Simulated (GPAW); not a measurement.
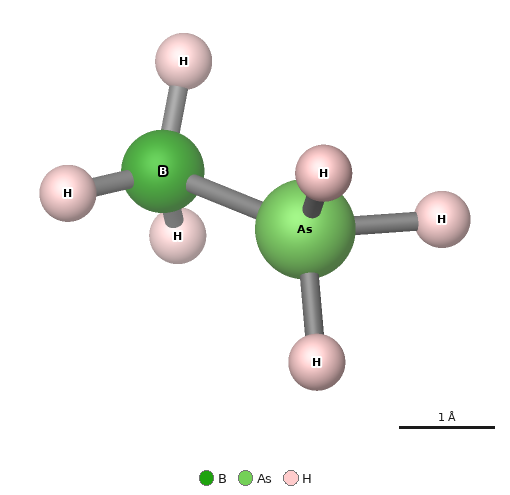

**Figure 1.** The structure (ball-and-stick view, seen at a tilt).

## Property calculation, with input and output: BAsH$_{6}$

System: BAsH$_{6}$.
Method: SVWN5/dzp, RKS, scalar-relativistic datasets (GPAW 26.7.0).

The geometry comes from this level: GFN2-xTB.

### The input (run.py)
```python
import numpy as np
from ase import Atoms
from ase.io import write
from ase.units import Bohr
from gpaw import GPAW, setup_paths
from gpaw.atom.configurations import parameters
from gpaw.atom.generator import Generator

# Atomic positions
positions_bohr = np.array(
              [[ -1.230438,   0.359331,  -1.926765],
               [  0.844897,  -0.242074,   1.316629],
               [ -3.308665,  -0.285821,  -1.362190],
               [ -0.231114,  -0.951742,  -3.455364],
               [ -1.011230,   2.565681,  -2.301970],
               [  0.251560,   1.031016,   3.749122],
               [  1.090202,  -2.778294,   2.497953],
               [  3.594807,   0.301922,   1.482566]])
atoms = Atoms(['B', 'As', 'H', 'H', 'H', 'H', 'H', 'H'], positions=positions_bohr * Bohr)
atoms.center(vacuum=4.5)

# Generate the setups first
for symbol in ['As', 'B', 'H']:
    Generator(symbol, xcname='LDA_X+LDA_C_VWN', scalarrel=True, nofiles=True, txt=None).run(**parameters[symbol])
setup_paths.insert(0, '.')

# DFT calculator
calc = GPAW(mode='lcao', h=0.18, maxiter=100, xc='LDA_X+LDA_C_VWN', basis='dzp', txt='-')
atoms.calc = calc

energy = atoms.get_potential_energy()
print(f'Energy: {energy:.5f} eV')
forces = atoms.get_forces()
print('Forces (eV/Ang)')
for symbol, f in zip(atoms.symbols, forces):
    print(f'{symbol:2} {f[0]:9.4f} {f[1]:9.4f} {f[2]:9.4f}')
homo, lumo = calc.get_homo_lumo()
print(f'HOMO = {homo:.3f} eV')
print(f'LUMO                    {lumo:.3f} eV')
print(f'Gap: {lumo - homo:.3f} eV')
write('density.cube', atoms, data=calc.get_all_electron_density(gridrefinement=2) * Bohr**3)
```

Hardware: 1 thread of AMD EPYC (Zen 3), 189 GiB of memory available, shared host.

Launched with:
```bash
python run.py
```

### The program's output
```
__  _  _
 | _ |_)|_||  |
 |__||  | ||/\| - 26.7.0

units:  Angstrom and eV
cores:  1
OpenMP: False

Versions:
  Python: 3.12.14
  ASE:    3.29.0
  Numpy:  2.5.5
  Scipy:  1.18.1
  Libxc:  7.0.0

Input parameters:
  mode=LCAO(),
  basis={'default': 'dzp'},
  h=0.18,
  maxiter=100,
  xc=XC(name='LDA_X+LDA_C_VWN')
        .------------------------------.
       /|                              |
      / |                              |
     /  |                              |
    /   |                              |
   /    |                              |
  /     |                              |
 *      |                              |
 |      |                              |
 |      |           H                  |
 |      |                H             |
 |      |           HAs                |
 |      |          H                   |
 |      |      H  B                    |
 |      |          H                   |
 |      |                              |
 |      .------------------------------.
 |     /                              /
 |    /                              /
 |   /                              /
 |  /                              /
 | /                              /
 |/                              /
 *------------------------------*

Atoms  # Å, Bohr magnetons
|   | symbol |        x |        y |        z |    initial magnetic moments |
|---|--------|----------|----------|----------|-----------------------------|
| 0 |      B | 5.599750 | 6.160360 | 5.308900 | ( 0.0000,  0.0000,  0.0000) |
| 1 |     As | 6.697970 | 5.842110 | 7.025230 | ( 0.0000,  0.0000,  0.0000) |
| 2 |      H | 4.500000 | 5.818960 | 5.607660 | ( 0.0000,  0.0000,  0.0000) |
| 3 |      H | 6.128570 | 5.466570 | 4.500000 | ( 0.0000,  0.0000,  0.0000) |
| 4 |      H | 5.715750 | 7.327910 | 5.110350 | ( 0.0000,  0.0000,  0.0000) |
| 5 |      H | 6.383990 | 6.515800 | 8.312450 | ( 0.0000,  0.0000,  0.0000) |
| 6 |      H | 6.827780 | 4.500000 | 7.650360 | ( 0.0000,  0.0000,  0.0000) |
| 7 |      H | 8.153160 | 6.129980 | 7.113040 | ( 0.0000,  0.0000,  0.0000) |

Unit cell  # Å
| periodic |         x |         y |         z |   lengths |    angles |
|----------|-----------|-----------|-----------|-----------|-----------|
|       no | 12.653160 |  0.000000 |  0.000000 | 12.653160 | 90.000000 |
|       no |  0.000000 | 11.827910 |  0.000000 | 11.827910 | 90.000000 |
|       no |  0.000000 |  0.000000 | 12.812450 | 12.812450 | 90.000000 |

Number of symmetries: 1
Symmetry operations  # r_c * U_cc + t_c -> r_c
|   | kind |            matrix            |
|---|------|------------------------------|
| 0 |  E   |  1, 0, 0,  0, 1, 0,  0, 0, 1 |

BZ-sampling:
  Number of BZ points: 1
  Number of IBZ points: 1

  Monkhorst-Pack size: [1, 1, 1]
  Monkhorst-Pack shift: [0, 0, 0]

K-points  # in reciprocal-cell coordinates
|   |                                coordinates |     weight |
|---|--------------------------------------------|------------|
| 0 | (  0.00000000,   0.00000000,   0.00000000) | 1.00000000 |

basis functions: 56
Spin-components: 1 (collinear spins)
Bands:           13
Projectors:      28
Spin-degeneracy: 2
Datatype:        <class 'float'>

  Storage: CPU
  Wave functions: 5_824 bytes (5_824 per core)

Parallelization:
  kpt:    1
  domain: 1
  band:   1

Density:
  Valence electrons: 14.0
  Components: 1
  Grid points: [72 64 72]
  Charge: 0.0  # |e|

Potential:
  Grid points: [72 64 72]

species:
  B:
    name:    Boron
    Z:       5.0
    valence: 3
    core:    2
    charge:  0.0  # [|e|]
    file:    B.LDA_X+LDA_C_VWN
    compensation charges:
      type: gauss
      rc: 0.20  # [Å]
      lmax: 2
    cutoffs:
      filter: 1.14  # [Å]
      core: 1.42  # [Å]
    projectors
    | kind |    occ | energy [eV] | rcut [Å] |
    |------|--------|-------------|----------|
    |   2s |  2.000 |      -9.384 |    0.635 |
    |   2p |  1.000 |      -3.714 |    0.635 |
    |    s |        |      17.828 |    0.635 |
    |    p |        |      23.498 |    0.635 |
    |    d |        |       0.000 |    0.635 |

    LCAO basis set for B:
      Name: dzp
      File: B.dzp.basis.gz
      Number of radial functions: 5
      Number of spherical harmonics: 13
        l=0, rc=6.6719 Bohr: 2s-sz confined orbital
        l=1, rc=8.2188 Bohr: 2p-sz confined orbital
        l=0, rc=3.7500 Bohr: 2s-dz split-valence wave
        l=1, rc=4.6094 Bohr: 2p-dz split-valence wave
        l=2, rc=8.2188 Bohr: d-type Gaussian polarization
      Number of RI-basis functions 0

  As:
    name:    Arsenic
    Z:       33.0
    valence: 5
    core:    28
    charge:  0.0  # [|e|]
    file:    As.LDA_X+LDA_C_VWN
    compensation charges:
      type: gauss
      rc: 0.33  # [Å]
      lmax: 2
    cutoffs:
      filter: 1.87  # [Å]
      core: 2.96  # [Å]
    projectors
    | kind |    occ | energy [eV] | rcut [Å] |
    |------|--------|-------------|----------|
    |   4s |  2.000 |     -14.693 |    1.058 |
    |   4p |  3.000 |      -5.342 |    1.058 |
    |    s |        |      12.518 |    1.058 |
    |    p |        |      21.869 |    1.058 |
    |    d |        |       0.000 |    1.058 |

    LCAO basis set for As:
      Name: dzp
      File: As.dzp.basis.gz
      Number of radial functions: 5
      Number of spherical harmonics: 13
        l=0, rc=6.1250 Bohr: 4s-sz confined orbital
        l=1, rc=7.9531 Bohr: 4p-sz confined orbital
        l=0, rc=3.4219 Bohr: 4s-dz split-valence wave
        l=1, rc=4.6094 Bohr: 4p-dz split-valence wave
        l=2, rc=7.9531 Bohr: d-type Gaussian polarization
      Number of RI-basis functions 0

  H:
    name:    Hydrogen
    Z:       1.0
    valence: 1
    core:    0
    charge:  0.0  # [|e|]
    file:    H.LDA_X+LDA_C_VWN
    compensation charges:
      type: gauss
      rc: 0.15  # [Å]
      lmax: 2
    cutoffs:
      filter: 0.85  # [Å]
      core: 0.53  # [Å]
    projectors
    | kind |    occ | energy [eV] | rcut [Å] |
    |------|--------|-------------|----------|
    |   1s |  1.000 |      -6.354 |    0.476 |
    |    s |        |      20.858 |    0.476 |
    |    p |        |       0.000 |    0.476 |

    LCAO basis set for H:
      Name: dzp
      File: H.dzp.basis.gz
      Number of radial functions: 3
      Number of spherical harmonics: 5
        l=0, rc=6.4219 Bohr: 1s-sz confined orbital
        l=0, rc=3.6094 Bohr: 1s-dz split-valence wave
        l=1, rc=6.4219 Bohr: p-type Gaussian polarization
      Number of RI-basis functions 0

Reference energy: -62155.688028  # eV

eigensolver:
  <gpaw.new.lcao.eigensolver.LCAOEigensolver object at 0x7fdcbb6977a0>
density mixing:
  MSR1-Mixer
  Pratt-step length: 0.05
  Maximum mixing coefficient: 0.75
  Old densities: 10
  SVD Regularization: 0.005
  Good broyden scale: 1.0
  Trust region scale: 1.0
  Backstep threshold: 4.0
  History deletion threshold: 6.0
  Fourier metric: weight=20.0, sigma=0.015

occupation numbers:
  # Zero width

FastPoissonSolver using
    Stencil: 6*3+1=19 point O(h^6) finite-difference Laplacian
    FFT axes: []
    FST axes: [np.int64(1), np.int64(0), np.int64(2)]

xc functional:
  name: None
interpolation: tri-quintic # 5. degree polynomial

        .------------------------------.
       /|                              |
      / |                              |
     /  |                              |
    /   |                              |
   /    |                              |
  /     |                              |
 *      |                              |
 |      |                              |
 |      |           H                  |
 |      |                H             |
 |      |           HAs                |
 |      |          H                   |
 |      |      H  B                    |
 |      |          H                   |
 |      |                              |
 |      .------------------------------.
 |     /                              /
 |    /                              /
 |   /                              /
 |  /                              /
 | /                              /
 |/                              /
 *------------------------------*

Atoms  # Å, Bohr magnetons
|   | symbol |        x |        y |        z |    initial magnetic moments |
|---|--------|----------|----------|----------|-----------------------------|
| 0 |      B | 5.599750 | 6.160360 | 5.308900 | ( 0.0000,  0.0000,  0.0000) |
| 1 |     As | 6.697970 | 5.842110 | 7.025230 | ( 0.0000,  0.0000,  0.0000) |
| 2 |      H | 4.500000 | 5.818960 | 5.607660 | ( 0.0000,  0.0000,  0.0000) |
| 3 |      H | 6.128570 | 5.466570 | 4.500000 | ( 0.0000,  0.0000,  0.0000) |
| 4 |      H | 5.715750 | 7.327910 | 5.110350 | ( 0.0000,  0.0000,  0.0000) |
| 5 |      H | 6.383990 | 6.515800 | 8.312450 | ( 0.0000,  0.0000,  0.0000) |
| 6 |      H | 6.827780 | 4.500000 | 7.650360 | ( 0.0000,  0.0000,  0.0000) |
| 7 |      H | 8.153160 | 6.129980 | 7.113040 | ( 0.0000,  0.0000,  0.0000) |

Unit cell  # Å
| periodic |         x |         y |         z |   lengths |    angles |
|----------|-----------|-----------|-----------|-----------|-----------|
|       no | 12.653160 |  0.000000 |  0.000000 | 12.653160 | 90.000000 |
|       no |  0.000000 | 11.827910 |  0.000000 | 11.827910 | 90.000000 |
|       no |  0.000000 |  0.000000 | 12.812450 | 12.812450 | 90.000000 |

Number of symmetries: 1
Symmetry operations  # r_c * U_cc + t_c -> r_c
|   | kind |            matrix            |
|---|------|------------------------------|
| 0 |  E   |  1, 0, 0,  0, 1, 0,  0, 0, 1 |

BZ-sampling:
  Number of BZ points: 1
  Number of IBZ points: 1

  Monkhorst-Pack size: [1, 1, 1]
  Monkhorst-Pack shift: [0, 0, 0]

K-points  # in reciprocal-cell coordinates
|   |                                coordinates |     weight |
|---|--------------------------------------------|------------|
| 0 | (  0.00000000,   0.00000000,   0.00000000) | 1.00000000 |

basis functions: 56
Spin-components: 1 (collinear spins)
Bands:           13
Projectors:      28
Spin-degeneracy: 2
Datatype:        <class 'float'>

  Storage: CPU
  Wave functions: 5_824 bytes (5_824 per core)

Parallelization:
  kpt:    1
  domain: 1
  band:   1

Density:
  Valence electrons: 14.0
  Components: 1
  Grid points: [72 64 72]
  Charge: 0.0  # |e|

Potential:
  Grid points: [72 64 72]

species:
  B:
    name:    Boron
    Z:       5.0
    valence: 3
    core:    2
    charge:  0.0  # [|e|]
    file:    B.LDA_X+LDA_C_VWN
    compensation charges:
      type: gauss
      rc: 0.20  # [Å]
      lmax: 2
    cutoffs:
      filter: 1.14  # [Å]
      core: 1.42  # [Å]
    projectors
    | kind |    occ | energy [eV] | rcut [Å] |
    |------|--------|-------------|----------|
    |   2s |  2.000 |      -9.384 |    0.635 |
    |   2p |  1.000 |      -3.714 |    0.635 |
    |    s |        |      17.828 |    0.635 |
    |    p |        |      23.498 |    0.635 |
    |    d |        |       0.000 |    0.635 |

    LCAO basis set for B:
      Name: dzp
      File: B.dzp.basis.gz
      Number of radial functions: 5
      Number of spherical harmonics: 13
        l=0, rc=6.6719 Bohr: 2s-sz confined orbital
        l=1, rc=8.2188 Bohr: 2p-sz confined orbital
        l=0, rc=3.7500 Bohr: 2s-dz split-valence wave
        l=1, rc=4.6094 Bohr: 2p-dz split-valence wave
        l=2, rc=8.2188 Bohr: d-type Gaussian polarization
      Number of RI-basis functions 0

  As:
    name:    Arsenic
    Z:       33.0
    valence: 5
    core:    28
    charge:  0.0  # [|e|]
    file:    As.LDA_X+LDA_C_VWN
    compensation charges:
      type: gauss
      rc: 0.33  # [Å]
      lmax: 2
    cutoffs:
      filter: 1.87  # [Å]
      core: 2.96  # [Å]
    projectors
    | kind |    occ | energy [eV] | rcut [Å] |
    |------|--------|-------------|----------|
    |   4s |  2.000 |     -14.693 |    1.058 |
    |   4p |  3.000 |      -5.342 |    1.058 |
    |    s |        |      12.518 |    1.058 |
    |    p |        |      21.869 |    1.058 |
    |    d |        |       0.000 |    1.058 |

    LCAO basis set for As:
      Name: dzp
      File: As.dzp.basis.gz
      Number of radial functions: 5
      Number of spherical harmonics: 13
        l=0, rc=6.1250 Bohr: 4s-sz confined orbital
        l=1, rc=7.9531 Bohr: 4p-sz confined orbital
        l=0, rc=3.4219 Bohr: 4s-dz split-valence wave
        l=1, rc=4.6094 Bohr: 4p-dz split-valence wave
        l=2, rc=7.9531 Bohr: d-type Gaussian polarization
      Number of RI-basis functions 0

  H:
    name:    Hydrogen
    Z:       1.0
    valence: 1
    core:    0
    charge:  0.0  # [|e|]
    file:    H.LDA_X+LDA_C_VWN
    compensation charges:
      type: gauss
      rc: 0.15  # [Å]
      lmax: 2
    cutoffs:
      filter: 0.85  # [Å]
      core: 0.53  # [Å]
    projectors
    | kind |    occ | energy [eV] | rcut [Å] |
    |------|--------|-------------|----------|
    |   1s |  1.000 |      -6.354 |    0.476 |
    |    s |        |      20.858 |    0.476 |
    |    p |        |       0.000 |    0.476 |

    LCAO basis set for H:
      Name: dzp
      File: H.dzp.basis.gz
      Number of radial functions: 3
      Number of spherical harmonics: 5
        l=0, rc=6.4219 Bohr: 1s-sz confined orbital
        l=0, rc=3.6094 Bohr: 1s-dz split-valence wave
        l=1, rc=6.4219 Bohr: p-type Gaussian polarization
      Number of RI-basis functions 0

Reference energy: -62155.688028  # eV

eigensolver:
  <gpaw.new.lcao.eigensolver.LCAOEigensolver object at 0x7fdcbb52eab0>
density mixing:
  MSR1-Mixer
  Pratt-step length: 0.05
  Maximum mixing coefficient: 0.75
  Old densities: 10
  SVD Regularization: 0.005
  Good broyden scale: 1.0
  Trust region scale: 1.0
  Backstep threshold: 4.0
  History deletion threshold: 6.0
  Fourier metric: weight=20.0, sigma=0.015

occupation numbers:
  # Zero width

FastPoissonSolver using
    Stencil: 6*3+1=19 point O(h^6) finite-difference Laplacian
    FFT axes: []
    FST axes: [np.int64(1), np.int64(0), np.int64(2)]

xc functional:
  name: None
interpolation: tri-quintic # 5. degree polynomial

Initialization done in: 23.994 s

convergence criteria:
- Maximum [total energy] change in last 3 cyles: 0.0005 eV / valence electron
- Maximum integral of absolute [dens]ity change: 0.0001 electrons / valence electron
- Maximum integral of absolute [eigenst]ate change: 4e-08 eV^2 / valence electron
maximum number of iterations: 100

SCF iterations
|iter     |     time |      energy | eigst |  dens |
|---------|----------|-------------|-------|-------|
|iter:   1| 00:00:24 |  -34.258545 |      c|       |
|iter:   2| 00:00:28 |  -33.757135 |      c| -0.61 |
|iter:   3| 00:00:30 |  -31.505632 |      c| -0.65 |
|iter:   4| 00:00:33 |  -31.482994 |      c| -1.44 |
|iter:   5| 00:00:35 |  -31.481893 |      c| -2.02 |
|iter:   6| 00:00:37 |  -31.481872c|      c| -2.62 |
|iter:   7| 00:00:40 |  -31.481871c|      c| -3.41 |
|iter:   8| 00:00:42 |  -31.481871c|      c| -4.08c|

Converged in 8 steps
SCF loop duration: 18.837 s (2.355 s/step)
Energy contributions relative to reference atoms: (reference = -62155.688028)

Energy contributions:
  Kinetic:          36.444399
  Coulomb:         -38.205901
  Zero:             -0.011523
  External:          0.000000
  Xc:              -29.708846
  Entropy:           0.000000
  Spinorbit:         0.000000
  ----------------------------
  Free energy:     -31.481871
  Extrapolated:    -31.481871

dipole moment: (0.448241, -0.130003, 0.700155)  # |e|*Ang

Fermi level: -3.776
Eigenvalues  # (at kpt = [0.000, 0.000, 0.000])
| band index |      eig [eV] | occ [0-2] |
|------------|---------------|-----------|
|          0 |       -17.769 |     2.000 |
|          1 |       -12.205 |     2.000 |
|          2 |       -10.118 |     2.000 |
|          3 |       -10.105 |     2.000 |
|          4 |        -7.947 |     2.000 |
|          5 |        -7.216 |     2.000 |
|          6 |        -7.212 |     2.000 |
|          7 |        -0.340 |     0.000 |
|          8 |        -0.134 |     0.000 |
|          9 |        -0.123 |     0.000 |
|         10 |         1.633 |     0.000 |
|         11 |         3.955 |     0.000 |
|         12 |         4.465 |     0.000 |

Gap: 6.872 eV
Transition (v -> c):
  (s=0, k=0, n=6, [0.00, 0.00, 0.00]) -> (s=0, k=0, n=7, [0.00, 0.00, 0.00])
No difference between direct/indirect transitions
vacuum-level: 0.000  # V
Energy: -31.48187 eV

Forces  # eV/Ang
|        x |        y |        z |
|----------|----------|----------|
|  0.38779 | -0.10157 |  0.59788 |  # B    0
| -0.63756 |  0.16490 | -0.95638 |  # As   1
| -0.83320 | -0.32148 |  0.40365 |  # H    2
|  0.54071 | -0.60807 | -0.53671 |  # H    3
|  0.19153 |  0.95674 | -0.02544 |  # H    4
| -0.37075 |  0.50492 |  0.58551 |  # H    5
| -0.07848 | -0.83828 |  0.14825 |  # H    6
|  0.79525 |  0.24862 | -0.20139 |  # H    7

Force computation time: 1.168  # s
Forces (eV/Ang)
B     0.3878   -0.1016    0.5979
As   -0.6376    0.1649   -0.9564
H    -0.8332   -0.3215    0.4037
H     0.5407   -0.6081   -0.5367
H     0.1915    0.9567   -0.0254
H    -0.3708    0.5049    0.5855
H    -0.0785   -0.8383    0.1482
H     0.7953    0.2486   -0.2014
HOMO = -7.212 eV
LUMO                    -0.340 eV
Gap: 6.872 eV
```

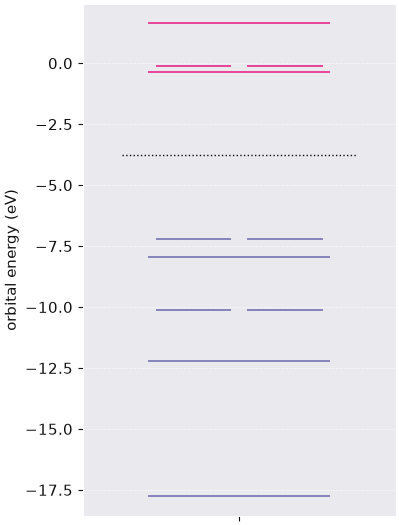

**Figure 2.** Orbital energies near the frontier; the dotted line parts filled from empty levels, and levels within 0.02 eV of each other stand side by side. Highest filled −7.21 eV, lowest empty −0.34 eV, 6.87 eV apart.

### Results in brief

| quantity | value |
| --- | --- |
| outcome | converged |
| energy relative to the program's reference atoms | −31.4819 eV |
| basis functions | 56 |
| largest force | 1.161 eV/Å |
| HOMO | −7.21 eV |
| LUMO | −0.34 eV |
| dipole moment | 4.04 D |
| wall time | 62 s |
| peak memory | 0.77 GiB |

### Notes

Further notes kept with the run: datasets made with stock radii, not tested.
